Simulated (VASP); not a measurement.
# LaGe3Ir with rev-vdW-DF2: from relaxation to properties, part 3 of 5

Wanted: the relaxed cell of LaGe3Ir and its properties. The start is a computed cell from the Materials Project.

VASP 6.6.1; rev-vdW-DF2; plane waves and PAW (La, Ge_d, Ir).

So far. Step 3 (Single point with fields (rev-vdW-DF2)): In this run the pressure is 0.05 GPa, small enough to go on. Step 4 (Band structure (rev-vdW-DF2)): There is no gap at this level. The relaxed cell has a = 4.450, c = 10.096 Å (conventional setting).

### Step 5. Density of states (rev-vdW-DF2)

A density of states needs more k-points than a total energy; ISMEAR = -5 takes tetrahedra, and LORBIT projects the states on the PAW spheres. The mesh is finer than in the run before.

Input file INCAR:

```
SYSTEM = LaGe3Ir
PREC = Accurate
ENCUT = 410
EDIFF = 1E-06
NELM = 100
ISMEAR = -5
SIGMA = 0.05
LREAL = .FALSE.
ALGO = Normal
GGA = MK
AGGAC = 0
LUSE_VDW = .TRUE.
PARAM1 = 0.1234
PARAM2 = 0.711357
ZAB_VDW = -1.8867
LASPH = .TRUE.
NBANDS = 47
LORBIT = 11
LWAVE = .FALSE.
LCHARG = .FALSE.
KPAR = 4
NEDOS = 2001
```

Input file POSCAR:

```
LaGe3Ir
1.0
    0.0000000000     -4.4496803718      0.0000000000
   -4.4496803718      0.0000000000      0.0000000000
    2.2248401859     -2.2248401859     -5.0478798810
La Ge Ir
1 3 1
Direct
    0.5794644709      0.4205355291      0.8410710582
    0.3431712887      0.1568287113      0.3136574225
    0.8431712887      0.6568287113      0.3136574225
    0.9994738649      0.0005261351      0.0010522703
    0.2377565768      0.7622434232      0.5244868464
```

Input file KPOINTS:

```
Automatic mesh
0
Gamma
10 10 10
0 0 0
```

Potentials, in the order of the species: La, Ge_d and Ir (PBE family, release 64).

Launch:

```bash
$ mpirun -np 4 vasp_std
```

Log:

```text
[... set-up lines as in an earlier step ...]
 entering main loop
       N       E                     dE             d eps       ncg     rms          rms(c)
DAV:   1     0.620008524509E+03    0.62001E+03   -0.22021E+04 11889   0.279E+03
DAV:   2     0.117951269580E+03   -0.50206E+03   -0.43743E+03  9612   0.687E+02
DAV:   3    -0.782474535568E+01   -0.12578E+03   -0.11911E+03  9847   0.204E+02
DAV:   4    -0.182771791085E+02   -0.10452E+02   -0.10254E+02 13600   0.656E+01
DAV:   5    -0.188445062255E+02   -0.56733E+00   -0.56421E+00 15192   0.148E+01    0.125E+01
DAV:   6    -0.185005531805E+02    0.34395E+00   -0.44414E+00 15957   0.162E+01    0.414E+00
DAV:   7    -0.181497380172E+02    0.35082E+00   -0.15963E+00 13973   0.869E+00    0.352E+00
DAV:   8    -0.180993364239E+02    0.50402E-01   -0.23992E-01 11791   0.342E+00    0.654E-01
DAV:   9    -0.180969188316E+02    0.24176E-02   -0.52547E-02 13779   0.203E+00    0.318E-01
DAV:  10    -0.180954212781E+02    0.14976E-02   -0.11012E-02 14081   0.819E-01    0.949E-02
DAV:  11    -0.180954978624E+02   -0.76584E-04   -0.86056E-04 15260   0.187E-01    0.385E-02
DAV:  12    -0.180954977580E+02    0.10441E-06   -0.75887E-05 13399   0.599E-02    0.169E-02
DAV:  13    -0.180954966907E+02    0.10673E-05   -0.89753E-06 13961   0.185E-02    0.406E-03
DAV:  14    -0.180954956447E+02    0.10460E-05   -0.12086E-06  7068   0.925E-03    0.175E-03
DAV:  15    -0.180954964538E+02   -0.80910E-06   -0.43573E-07  6859   0.604E-03
   1 F= -.18095496E+02 E0= -.18095496E+02  d E =0.000000E+00
 -----------------------------------------------------------------------------
|                                                                             |
|           W    W    AA    RRRRR   N    N  II  N    N   GGGG   !!!           |
|           W    W   A  A   R    R  NN   N  II  NN   N  G    G  !!!           |
|           W    W  A    A  R    R  N N  N  II  N N  N  G       !!!           |
|           W WW W  AAAAAA  RRRRR   N  N N  II  N  N N  G  GGG   !            |
|           WW  WW  A    A  R   R   N   NN  II  N   NN  G    G                |
|           W    W  A    A  R    R  N    N  II  N    N   GGGG   !!!           |
|                                                                             |
|     Tetrahedron method does not include variations of the Fermi             |
|     occupations, so forces and stress will be inaccurate. We suggest        |
|     using a different smearing scheme ISMEAR = 1 or 2 for metals in         |
|     relaxations.                                                            |
|                                                                             |
 -----------------------------------------------------------------------------
```

It took 2.5 min on 4 MPI ranks of Intel Xeon Platinum 8259CL at 2.50GHz (Skylake/Cascade Lake), shared host; peak memory 2.5 GiB; 9.9 min of CPU time.

From OUTCAR (step 5):

```text
   k-points           NKPTS =    102   k-points in BZ     NKDIM =    102   number of bands    NBANDS=     47

   NELECT =      62.0000    total number of electrons

 E-fermi :   8.2153

 k-point     1 :       0.0000    0.0000    0.0000
  band No.  band energies     occupation
    ...
     28       5.6048      2.00000
     29       6.7725      2.00000
     30       6.7725      2.00000
     31       8.1787      1.87770
     32       8.1787      1.66751
     33       9.4458      0.00000
     34       9.5352      0.00000
     35      10.0682      0.00000
     36      10.0845      0.00000
     37      10.0845      0.00000
    ...

Total vdW correction in eV:      9.3618964

  Total        0.0223061      0.0223061      0.1290540      0.0000000      0.0000000      0.0000000
  in kB        0.3575755      0.3575755      2.0687855      0.0000000      0.0000000      0.0000000
  external PRESSURE =       0.9279788 kB  Pullay stress =       0.0000000 kB

 POSITION                                       TOTAL-FORCE (eV/Angst)
 -----------------------------------------------------------------------------------
      0.00000     -4.44968     -4.24563         0.000000      0.000000      0.027893
     -0.00000     -2.22484     -1.58330         0.000000      0.000000     -0.048069
     -2.22484     -4.44968     -1.58330        -0.000000     -0.000000     -0.048069
      0.00000     -4.44968     -0.00531        -0.000000      0.000000      0.023713
     -2.22484     -2.22484     -2.64755         0.000000     -0.000000      0.044532
 -----------------------------------------------------------------------------------
    total drift:                                0.000488     -0.000487     -0.001559

  FREE ENERGIE OF THE ION-ELECTRON SYSTEM (eV)
  ---------------------------------------------------
  free  energy   TOTEN  =       -18.0954964538 eV

  energy  without entropy=      -18.0954964538  energy(sigma->0) =      -18.09549645

Total vdW correction in eV:      9.3618917

[... 6 parts as in an earlier step ...]

[... 10 further parts left out ...]
```

With tetrahedra the forces and stress of a metal are not exact derivatives of the energy.

This step gave:

```
electronic steps       : 15
irreducible k points   : 102
Fermi energy           : 8.215 eV
pressure               : 0.09280 GPa
DOS at the Fermi level : 1.416 states/eV/cell
```

The density of states has structure finer than the step of the table below, so its rows give means over 1 eV, whole bins alone (the curve runs from -12.0 to 2.07 eV). Peaks (eV: height): total -3.9: 7.01, -2.6: 7.69, 1.9: 35.4; La f 1.9: 30.1; Ir d -4.5: 2.54, -3.9: 2.71, -2.6: 3.95, -2.0: 2.05; Ge p -4.6: 1.43, -4.5: 1.59, -3.9: 1.47, -2.0: 1.08; La d -2.6: 0.280, -1.3: 0.377, 1.5: 0.693, 1.9: 0.964.

States under -12.0 eV and over 2.1 eV are left out. Table of density of states by energy, zero at the Fermi level; means over each step; values in states/eV/cell:

```csv
energy (eV),total,La f,Ir d,Ge p,La d,Ge s,Ir s
-11,1.10,9.6e-5,0.0166,0.0271,0.00354,0.565,0.0465
-10,0.849,2.7e-4,0.0245,0.0335,0.00650,0.433,0.0288
-9,1.60,0.00128,0.0833,0.0647,0.0144,0.800,0.0973
-8,1.77,0.00374,0.168,0.0697,0.0174,0.915,0.0599
-7,0.488,0.00169,0.0526,0.0199,0.00316,0.258,0.0104
-6,0.244,7.4e-4,0.0238,0.0675,0.00322,0.00500,0.0518
-5,2.34,0.00567,0.685,0.586,0.0368,0.0473,0.111
-4,4.31,0.0115,1.85,0.869,0.0772,0.0550,0.134
-3,4.13,0.0167,2.21,0.543,0.106,0.0742,0.0277
-2,3.56,0.0331,1.26,0.610,0.176,0.0723,0.0415
-1,2.64,0.0586,0.638,0.473,0.198,0.0884,0.0255
0,1.66,0.121,0.331,0.324,0.117,0.0668,0.00804
1,2.71,0.703,0.279,0.294,0.337,0.105,0.0245
```

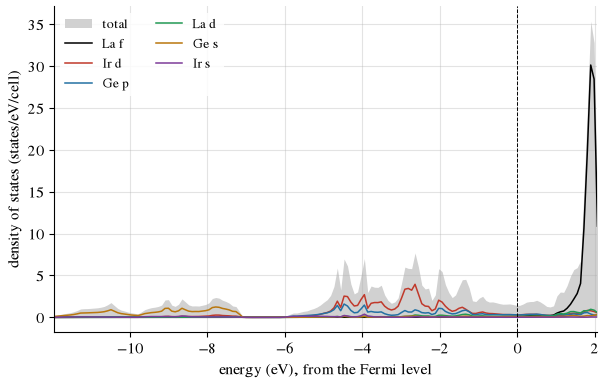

Density of states against energy.

The finer mesh and the other smearing move the Fermi level by +0.03 eV from the 7×7×7 run, a small shift, which tests the Fermi level alone. Of the states within 0.3 eV of the Fermi level, the largest shares in the PAW spheres are Ir d 20 %, Ge p 20 % and La d 7 %. The rest lies in smaller channels or between the spheres.

(Continued in part 4 of 5.)

[Lines on the potential files, build, host, timing and source positions are cut from VASP's logs without a mark.]

[Logs are printed without paths, hosts, clocks, repeated set-up lines and the standing remarks that a program may print on its own settings, such as how far it seeks lower states.]

[Hosts, paths, dates, database ids (printed as entryN), source tags and the programs' standing remarks are cut or masked in the printed files.]

[A measured line is paired with the nearest computed mode of its activity, which favours agreement.]

[In band tables of VASP the shares of atoms and orbitals are scaled to a sum of 1 inside the atoms' spheres.]
